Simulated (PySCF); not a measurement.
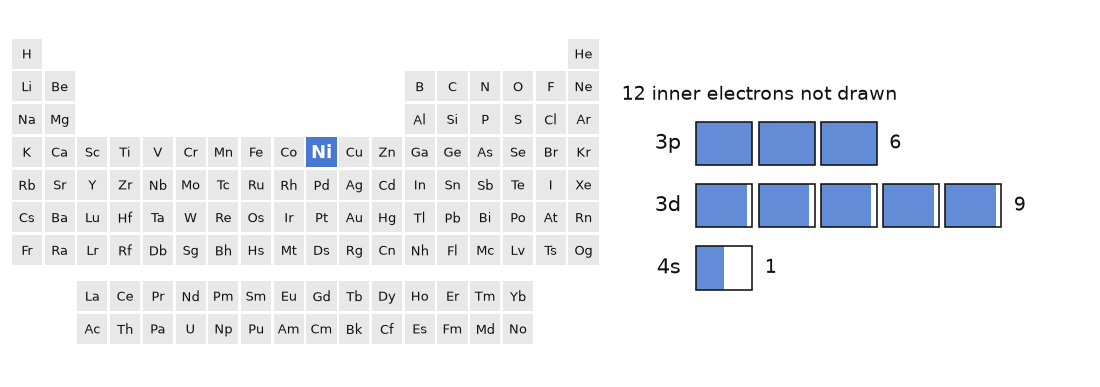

Fig. 1: Left, the place of nickel in the periodic table; right, the outer shells of the nominal configuration: a box for each of the 2l + 1 orbitals, shaded by the share of the shell that is filled, with the electron count at the right.

## Atomic calculation for Ni

System: Ni, configuration 1s2 2s2 2p6 3s2 3p6 3d9 4s1, multiplicity 1.
Method: unrestricted B2PLYP, x2c-TZVPPall, spin-free X2C-1e, Gaussian nucleus (PySCF).

### Key numbers

- outcome: converged
- total energy: −1520.2564 hartree
- mean-field energy: −1520.1258 hartree
- second-order correlation (valence shells only, unscaled; the total energy holds 0.27 of it): −0.483595 hartree
- ⟨S²⟩: 1.006
- ⟨L²⟩: 6.03
- SCF iterations: 9
- hardware: 1 CPU thread, shared host
- CPU time: 0.98 s (integrals apart)

### Remarks

This is not the ground configuration of the species. ⟨S²⟩ is 1.01 where a pure state of this multiplicity has 0.00, so the determinant is spin-contaminated.

### Input file
```python
from pyscf import gto, scf, dft, mp, cc
import basis_set_exchange as bse
mol = gto.M(atom="Ni 0 0 0", charge=0, spin=0, symmetry="D2h",
            basis=gto.basis.parse(bse.get_basis("x2c-TZVPPall", elements=["Ni"], fmt="nwchem")),
            nucmod="G")
mf = dft.UKS(mol, xc="0.53*HF + 0.47*B88, 0.73*LYP").sfx2c1e()
mf.irrep_nelec = {'Ag': (5, 5), 'B1g': (1, 1), 'B2g': (1, 1), 'B3g': (1, 1), 'B1u': (2, 2), 'B2u': (2, 2), 'B3u': (2, 2)}
mf.kernel()
```

The script is an equivalent of what the driver set up; the driver started from orbitals of its own, so the log can be shorter than this script's would be, and it computed the properties (radii, ⟨L²⟩, response) afterwards. It held the occupations shell by shell, which the script's counts by irreducible representation don't always enforce. The second-order step of the double hybrid, with the core frozen, followed the SCF and isn't in the script.

### Log (extracts)
```
damping factor = 0
level_shift factor = 0
DIIS = <class 'pyscf.scf.diis.CDIIS'>
diis_start_cycle = 1
diis_space = 10
diis_damp = 0
SCF conv_tol = 1e-09
SCF conv_tol_grad = None
number electrons alpha = 14  beta = 14
XC functionals = 0.53*HF + 0.47*B88, 0.73*LYP
    A. D. Becke.,  Phys. Rev. A 38, 3098 (1988)
    C. Lee, W. Yang, and R. G. Parr.,  Phys. Rev. B 37, 785 (1988)
    B. Miehlich, A. Savin, H. Stoll, and H. Preuss.,  Chem. Phys. Lett. 157, 200 (1989)
cycle= 1 E= -1520.12286037711  delta_E= -0.00702  |g|= 0.126  |ddm|= 0.161
cycle= 2 E= -1520.11662330768  delta_E= 0.00624  |g|= 0.241  |ddm|= 0.143
cycle= 3 E= -1520.12575580869  delta_E= -0.00913  |g|= 0.00401  |ddm|= 0.0603
cycle= 4 E= -1520.12578189991  delta_E= -2.61e-05  |g|= 0.00352  |ddm|= 0.014
cycle= 5 E= -1520.12579352199  delta_E= -1.16e-05  |g|= 0.000915  |ddm|= 0.00761
cycle= 6 E= -1520.12580112141  delta_E= -7.6e-06  |g|= 0.000542  |ddm|= 0.00646
cycle= 7 E= -1520.1258045982  delta_E= -3.48e-06  |g|= 0.000126  |ddm|= 0.00728
cycle= 8 E= -1520.12580466442  delta_E= -6.62e-08  |g|= 3.35e-05  |ddm|= 0.00105
cycle= 9 E= -1520.12580466536  delta_E= -9.4e-10  |g|= 2.15e-06  |ddm|= 0.000121
converged SCF energy = -1520.12580466536  <S^2> = 1.0061125  2S+1 = 2.2415285
```

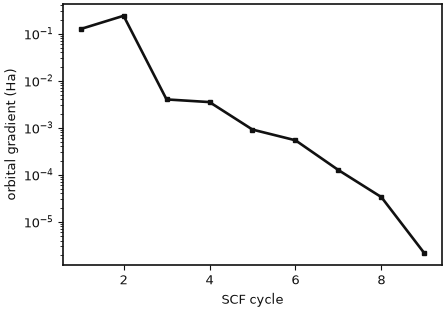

Fig. 2: Convergence: orbital gradient against the SCF cycle. The residual falls almost steadily, with no more than small rises or pauses. It goes from 0.13 to 2.2×10⁻⁶ in 9 steps.

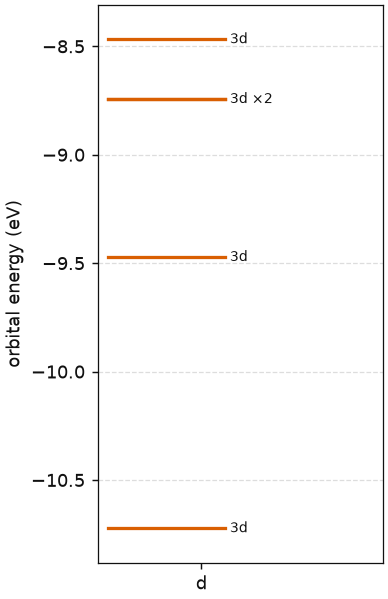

Fig. 3: Orbital energies of the mean field, from the top down to −10.7 eV, by angular momentum; ×n counts the orbitals under one label. The highest filled orbital is 4s at −5.77 eV, the lowest empty one s at −1.69 eV.
